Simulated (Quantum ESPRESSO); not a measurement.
# InGaP2 (invented, CuAu-ordered zincblende type): band edges, effective masses and transport, part 6 of 7

Wanted: the gap, valleys, effective masses and constant-relaxation-time transport of InGaP2 (invented, CuAu-ordered zincblende type).

Quantum ESPRESSO 7.5; DFT PBE, scalar-relativistic, plane waves, GBRV ultrasoft pseudopotentials.

So far. Step 4 (Ground state): At this level the gap is 0.80 eV on the k-mesh of the self-consistent run, which can miss the band edges. Step 6 (Bands along a path): On this path the gap is direct, 0.80 eV, with the valence top at Γ and the conduction bottom at Γ. The relaxed cell has a = 4.032, c = 5.742 Å (conventional setting).

### Step 8. Locating the extrema

File bands.in:

```
 &control
  verbosity = 'high'
    calculation='bands',
    prefix='x',
    outdir='./tmp',
    pseudo_dir='./pseudo',
 /
 &system
  nbnd = 31
    ibrav=0,
    nat=4,
    ntyp=3,
    ecutwfc=45.0,
    ecutrho=270.0,
    occupations='fixed',
 /
 &electrons
  diago_full_acc = .true.
  diago_thr_init = 1.0d-9
    conv_thr=1.0d-12,
    mixing_beta=0.7,
    electron_maxstep=100,
 /
ATOMIC_SPECIES
 Ga     69.7230  Ga.upf
 In    114.8180  In.upf
 P      30.9738  P.upf
CELL_PARAMETERS angstrom
     4.032183604    0.000000000    0.000000000
     0.000000000    4.032183604    0.000000000
     0.000000000    0.000000000    5.741520755
ATOMIC_POSITIONS crystal
 Ga     0.000000000   0.000000000   0.000000000
 In     0.500000000   0.500000000   0.500000000
 P      0.000000000   0.500000000   0.229195085
 P      0.500000000   0.000000000   0.770804915
K_POINTS crystal
 19
   0.449429302  0.449429302  0.000000000 1
   0.461134052  0.449429302  0.000000000 1
   0.449429302  0.461134052  0.000000000 1
   0.449429302  0.449429302  0.016666667 1
   0.457705810  0.457705810  0.000000000 1
   0.457705810  0.441152795  0.000000000 1
   0.457705810  0.449429302  0.011785113 1
   0.457705810  0.449429302 -0.011785113 1
   0.449429302  0.457705810  0.011785113 1
   0.449429302  0.457705810 -0.011785113 1
   0.437724553  0.449429302  0.000000000 1
   0.449429302  0.437724553  0.000000000 1
   0.449429302  0.449429302 -0.016666667 1
   0.441152795  0.441152795  0.000000000 1
   0.441152795  0.457705810  0.000000000 1
   0.441152795  0.449429302 -0.011785113 1
   0.441152795  0.449429302  0.011785113 1
   0.449429302  0.441152795 -0.011785113 1
   0.449429302  0.441152795  0.011785113 1
```

On the command line:

```sh
OMP_NUM_THREADS=1 mpirun -n 4 pw.x -nk 4 -in bands.in > bands.out
```

The program printed:

```text
[banner, memory and clock lines left out]
Program PWSCF v.7.5

     Atomic positions and unit cell read from directory:
     ./tmp/x.save/

     Message from routine setup:
     using ibrav=0 with symmetry is DISCOURAGED, use correct ibrav instead

     G-vector sticks info

     bravais-lattice index     =            0
     lattice parameter (alat)  =       7.6197  a.u.
     unit-cell volume          =     629.9472 (a.u.)^3
     number of atoms/cell      =            4
     number of atomic types    =            3
     number of electrons       =        42.00
[...]
9.3547  16.1024  16.2266  16.4741  16.6233  16.6690  17.1909

          k = 0.4494 0.4494 0.0117 (  3230 PWs)   bands (ev):

[...]
9.3933  16.0493  16.0904  16.3768  16.5804  16.6476  17.2018

     [... levels at further points cut ...]
          k = 0.4494 0.4412 0.0083 (  3228 PWs)   bands (ev):

[...]
-7.1722  -7.1696  -7.0491  -7.0409  -6.9770  -2.4287  -2.2673   0.4888
     1.4661   4.3605   4.4872   4.6246   4.7745   8.7338   8.9361   9.0009
     9.4182  15.9591  16.0513  16.3395  16.5408  16.6048  17.2123

     XML data file, pseudopotentials, collected wavefunctions
```

It took 9 s on 4 MPI ranks of Arm Neoverse V1, shared host; peak memory 0.09 GiB; 36 s of CPU time.

### Step 9. Curvature at the band edges

Central differences along 13 directions give the curvature at each extremum. Two step lengths are used, which the caption names.

File bands.in:

```
 &control
  verbosity = 'high'
    calculation='bands',
    prefix='x',
    outdir='./tmp',
    pseudo_dir='./pseudo',
 /
 &system
  nbnd = 31
    ibrav=0,
    nat=4,
    ntyp=3,
    ecutwfc=45.0,
    ecutrho=270.0,
    occupations='fixed',
 /
 &electrons
  diago_full_acc = .true.
  diago_thr_init = 1.0d-9
    conv_thr=1.0d-12,
    mixing_beta=0.7,
    electron_maxstep=100,
 /
ATOMIC_SPECIES
 Ga     69.7230  Ga.upf
 In    114.8180  In.upf
 P      30.9738  P.upf
CELL_PARAMETERS angstrom
     4.032183604    0.000000000    0.000000000
     0.000000000    4.032183604    0.000000000
     0.000000000    0.000000000    5.741520755
ATOMIC_POSITIONS crystal
 Ga     0.000000000   0.000000000   0.000000000
 In     0.500000000   0.500000000   0.500000000
 P      0.000000000   0.500000000   0.229195085
 P      0.500000000   0.000000000   0.770804915
K_POINTS crystal
 212
   0.000000000  0.000000000  0.000000000 1
   0.005133936  0.000000000  0.000000000 1
   0.000000000  0.005133936  0.000000000 1
   0.000000000  0.000000000  0.007310331 1
   0.003630241  0.003630241  0.000000000 1
   0.003630241 -0.003630241  0.000000000 1
   0.003630241  0.000000000  0.005169185 1
   0.003630241  0.000000000 -0.005169185 1
      [... 204 more points cut here ...]
```

The program printed:

```text
[banner, memory and clock lines left out]
Program PWSCF v.7.5

     Atomic positions and unit cell read from directory:
     ./tmp/x.save/

     Message from routine setup:
     using ibrav=0 with symmetry is DISCOURAGED, use correct ibrav instead

     G-vector sticks info

     bravais-lattice index     =            0
     lattice parameter (alat)  =       7.6197  a.u.
     unit-cell volume          =     629.9472 (a.u.)^3
     number of atoms/cell      =            4
     number of atomic types    =            3
     number of electrons       =        42.00
     number of Kohn-Sham states=           31
     kinetic-energy cutoff     =      45.0000  Ry
     charge density cutoff     =     270.0000  Ry
     Exchange-correlation=  SLA  PW   PBX  PBC
                           (   1   4   3   4   0   0   0)

     celldm(1)=   7.619723  celldm(2)=   0.000000  celldm(3)=   0.000000
     celldm(4)=   0.000000  celldm(5)=   0.000000  celldm(6)=   0.000000

     crystal axes: (cart. coord. in units of alat)
               a(1) = (   1.000000   0.000000   0.000000 )
               a(2) = (   0.000000   1.000000   0.000000 )
               a(3) = (   0.000000   0.000000   1.423923 )

     reciprocal axes: (cart. coord. in units 2 pi/alat)
               b(1) = (  1.000000  0.000000  0.000000 )
               b(2) = (  0.000000  1.000000  0.000000 )
               b(3) = (  0.000000  0.000000  0.702285 )

     PseudoPot. # 1 for Ga read from file:
     ./pseudo/Ga.upf
     Pseudo is Ultrasoft + core correction, Zval = 19.0
     Using radial grid of  871 points,  6 beta functions with:
                l(1) =   0
                l(2) =   0
                l(3) =   1
                l(4) =   1
                l(5) =   2
                l(6) =   2
     Q(r) pseudized with  8 coefficients,  rinner =    1.250   1.250   1.250
                                                       1.250   1.250

     PseudoPot. # 2 for In read from file:
     ./pseudo/In.upf
     Pseudo is Ultrasoft + core correction, Zval = 13.0
     Using radial grid of  889 points,  6 beta functions with:
                l(1) =   0
                l(2) =   0
                l(3) =   1
                l(4) =   1
                l(5) =   2
                l(6) =   2
     Q(r) pseudized with  6 coefficients,  rinner =    1.400   1.400   1.400
                                                       1.400   1.400

     PseudoPot. # 3 for P  read from file:
     ./pseudo/P.upf
     Pseudo is Ultrasoft + core correction, Zval =  5.0
     Using radial grid of  903 points,  6 beta functions with:
                l(1) =   0
                l(2) =   0
                l(3) =   1
                l(4) =   1
                l(5) =   2
                l(6) =   2
     Q(r) pseudized with  8 coefficients,  rinner =    1.300   1.300   1.300
                                                       1.300   1.300

     atomic species   valence    mass     pseudopotential
     Ga               19.00    69.72300     Ga( 1.00)
     In               13.00   114.81800     In( 1.00)
     P                 5.00    30.97380     P ( 1.00)

      8 Sym. Ops. (no inversion) found

   Cartesian axes

     site n.     atom                  positions (alat units)
         1        Ga     tau(   1) = (   0.0000000   0.0000000   0.0000000  )
         2        In     tau(   2) = (   0.5000000   0.5000000   0.7119617  )
         3        P      tau(   3) = (   0.0000000   0.5000000   0.3263563  )
         4        P      tau(   4) = (   0.5000000   0.0000000   1.0975672  )

   Crystallographic axes

     site n.     atom                  positions (cryst. coord.)
         1        Ga     tau(   1) = (  0.0000000  0.0000000  0.0000000  )
         2        In     tau(   2) = (  0.5000000  0.5000000  0.5000000  )
         3        P      tau(   3) = (  0.0000000  0.5000000  0.2291951  )
         4        P      tau(   4) = (  0.5000000  0.0000000  0.7708049  )

     number of k points=   212
                       cart. coord. in units 2pi/alat
        k(    1) = (   0.0000000   0.0000000   0.0000000), wk =   0.0094340
        k(    2) = (   0.0051339   0.0000000   0.0000000), wk =   0.0094340
        k(    3) = (   0.0000000   0.0051339   0.0000000), wk =   0.0094340
        k(    4) = (   0.0000000   0.0000000   0.0051339), wk =   0.0094340
        k(    5) = (   0.0036302   0.0036302   0.0000000), wk =   0.0094340
        k(    6) = (   0.0036302  -0.0036302   0.0000000), wk =   0.0094340
        [...]

                       cryst. coord.
        k(    1) = (   0.0000000   0.0000000   0.0000000), wk =   0.0094340
        k(    2) = (   0.0051339   0.0000000   0.0000000), wk =   0.0094340
        k(    3) = (   0.0000000   0.0051339   0.0000000), wk =   0.0094340
        k(    4) = (   0.0000000   0.0000000   0.0073103), wk =   0.0094340
        k(    5) = (   0.0036302   0.0036302   0.0000000), wk =   0.0094340
        k(    6) = (   0.0036302  -0.0036302   0.0000000), wk =   0.0094340
        [...]

     Dense  grid:    47117 G-vectors     FFT dimensions: (  40,  40,  60)

     Smooth grid:    25699 G-vectors     FFT dimensions: (  36,  36,  48)

     Dynamical RAM for                 wfc:       1.52 MB

     Dynamical RAM for     wfc (w. buffer):       1.52 MB

     Dynamical RAM for           str. fact:       2.16 MB

     Dynamical RAM for           local pot:       0.00 MB

     Dynamical RAM for          nlocal pot:       3.53 MB

     Dynamical RAM for                qrad:       3.96 MB

     Dynamical RAM for          rho,v,vnew:       4.35 MB

     Dynamical RAM for           G-vectors:       2.89 MB

     Dynamical RAM for          h,s,v(r/c):       0.18 MB

     Dynamical RAM for          <psi|beta>:       0.03 MB

     Dynamical RAM for                 psi:       3.04 MB

     Dynamical RAM for                hpsi:       3.04 MB

     Dynamical RAM for                spsi:       3.04 MB

     Dynamical RAM for      wfcinit/wfcrot:       3.06 MB

     Dynamical RAM for           addusdens:      34.33 MB

     The potential is recalculated from file :
     ./tmp/x.save/charge-density

     Starting wfcs are   29 randomized atomic wfcs +    2 random wfcs

     Band Structure Calculation
     Davidson diagonalization with overlap

     Computing kpt #:     1  of    53 on this pool

     Computing kpt #:     2  of    53 on this pool

     Computing kpt #:     3  of    53 on this pool

     Computing kpt #:     4  of    53 on this pool

     Computing kpt #:     5  of    53 on this pool

     Computing kpt #:     6  of    53 on this pool

     Computing kpt #:     7  of    53 on this pool

     Computing kpt #:     8  of    53 on this pool

     Computing kpt #:     9  of    53 on this pool

     Computing kpt #:    10  of    53 on this pool

     Computing kpt #:    11  of    53 on this pool

     Computing kpt #:    12  of    53 on this pool

     Computing kpt #:    13  of    53 on this pool

     Computing kpt #:    14  of    53 on this pool

     Computing kpt #:    15  of    53 on this pool

     Computing kpt #:    16  of    53 on this pool

[...]
Computing kpt #:    46  of    53 on this pool

     Computing kpt #:    47  of    53 on this pool

     Computing kpt #:    48  of    53 on this pool

     Computing kpt #:    49  of    53 on this pool

     Computing kpt #:    50  of    53 on this pool

     Computing kpt #:    51  of    53 on this pool

     Computing kpt #:    52  of    53 on this pool

     Computing kpt #:    53  of    53 on this pool

     ethr =  1.00E-09,  avg # of iterations = 54.9

     End of band structure calculation

          k = 0.0000 0.0000 0.0000 (  3243 PWs)   bands (ev):

   -87.1083 -87.0907 -87.0907  -7.5767  -7.4989  -7.4989  -7.4594  -7.4216
    -7.2379  -7.0892  -7.0892  -7.0210  -6.9945  -4.8215  -2.2783   0.8503
     4.5284   4.5284   6.8529   7.0243   7.0243   7.8254   8.8196   9.0976
    10.9934  10.9934  11.0240  15.3710  16.1838  16.4705  16.7065

          k = 0.0051 0.0000 0.0000 (  3243 PWs)   bands (ev):

   -87.1083 -87.0907 -87.0907  -7.5767  -7.4989  -7.4989  -7.4594  -7.4216
    -7.2379  -7.0892  -7.0892  -7.0210  -6.9945  -4.8213  -2.2782   0.8504
     4.5274   4.5286   6.8525   7.0200   7.0242   7.8291   8.8203   9.0986
    10.9931  10.9936  11.0250  15.3720  16.1827  16.4671  16.7067

          k = 0.0000 0.0051 0.0000 (  3243 PWs)   bands (ev):

   -87.1083 -87.0907 -87.0907  -7.5767  -7.4989  -7.4989  -7.4594  -7.4216
    -7.2379  -7.0892  -7.0892  -7.0210  -6.9945  -4.8213  -2.2782   0.8504
     4.5274   4.5286   6.8525   7.0200   7.0242   7.8291   8.8203   9.0986
    10.9931  10.9936  11.0250  15.3720  16.1827  16.4671  16.7057

          k = 0.0000 0.0000 0.0051 (  3243 PWs)   bands (ev):

   -87.1083 -87.0907 -87.0907  -7.5767  -7.4989  -7.4989  -7.4594  -7.4216
    -7.2379  -7.0892  -7.0892  -7.0210  -6.9945  -4.8213  -2.2790   0.8512
     4.5286   4.5286   6.8497   7.0237   7.0237   7.8284   8.8193   9.0985
    10.9942  10.9942  11.0233  15.3718  16.1819  16.4707  16.7047

     [... levels at further points cut ...]
          k = 0.0111-0.0111-0.0111 (  3243 PWs)   bands (ev):

   -87.1084 -87.0907 -87.0907  -7.5766  -7.4990  -7.4989  -7.4594  -7.4217
    -7.2378  -7.0893  -7.0892  -7.0210  -6.9945  -4.8186  -2.2812   0.8554
     4.5249   4.5254   6.8315   6.9917   7.0164   7.8717   8.8245   9.1108
    10.9902  11.0023  11.0310  15.3846  16.1647  16.4419  16.6788

     XML data file, pseudopotentials, collected wavefunctions
```

Wall time 92 s (4 MPI ranks); peak memory 0.09 GiB.

Numbers from this step:

| Quantity | Value |
| --- | --- |
| gap | 0.8012 eV |
| least direct gap at the extrema | 0.8012 eV |

Principal masses from central differences at 0.008 and 0.03 1/Å; none where several bands meet, where no mass tensor could be fitted or where the gap at the point is too small for a parabola; 0.04 and 0.08 1/Å away from Γ, extrapolated to zero step, since the plane-wave count jumps with k. Band extrema:

```csv
band,point,k1,k2,k3,valleys in the zone,degeneracy,E - E_VBM (eV),direct gap there (eV),m1 (m_e),m2 (m_e),m3 (m_e),DOS mass of one valley (m_e),conductivity mass (m_e),non-parabolicity (1/eV)
conduction,Γ,0,0,0,1,1,0.8012,0.8012,0.0655,0.0655,0.0807,0.0702,0.0699,1.3
conduction,R,0,-0.5,-0.5,2,1,1.142,1.85,0.129,0.21,0.347,0.211,0.195,-
conduction,Γ-M 0.90,0.4505,0.4505,0,4,1,1.706,3.958,0.253,0.286,2.08,0.532,0.378,-
valence,Γ,0,0,0,1,2,0,0.8012,-,-,-,-,-,-
```

Cartesian directions of the cell. Directional masses, by row:

```csv
band,point,branch from the edge,offset from the edge (eV),m along 100 (m_e),m along 010 (m_e),m along 001 (m_e),m along 110 (m_e),m along 101 (m_e),m along 011 (m_e),m along 111 (m_e)
conduction,Γ,1,0,0.0655,0.0655,0.0807,0.0655,0.0723,0.0723,0.0699
conduction,R,1,0,0.129,0.345,0.209,0.188,0.16,0.263,0.195
conduction,Γ-M 0.90,1,0,0.492,0.492,0.25,2.21,0.337,0.337,0.614
valence,Γ,1,0,2.77,2.77,0.433,0.435,0.75,0.75,0.434
valence,Γ,2,0,0.057,0.057,0.433,0.0641,0.102,0.102,0.0902
```

The band alignment (eV, zero at the valence-band maximum):

```csv
,energy (eV)
conduction Γ,0.80
conduction R,1.14
conduction Γ-M 0.90,1.71
valence Γ,0.00
valence Γ,0.00
```

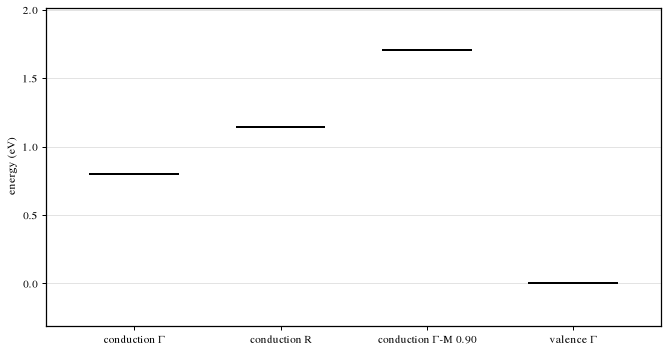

Band alignment.

The refined gap is 0.801 eV, within a few meV of the value on the ground-state mesh.

(Continued in part 7 of 7.)

[Launcher and loader lines and one remark on files are left out of these logs.]

[Logs are printed without paths, hosts, clocks, repeated set-up lines and the standing remarks that a program may print on its own settings, such as how far it seeks lower states.]

[Hosts, paths, dates, database ids (printed as entryN), source tags and the programs' standing remarks are cut or masked in the printed files.]
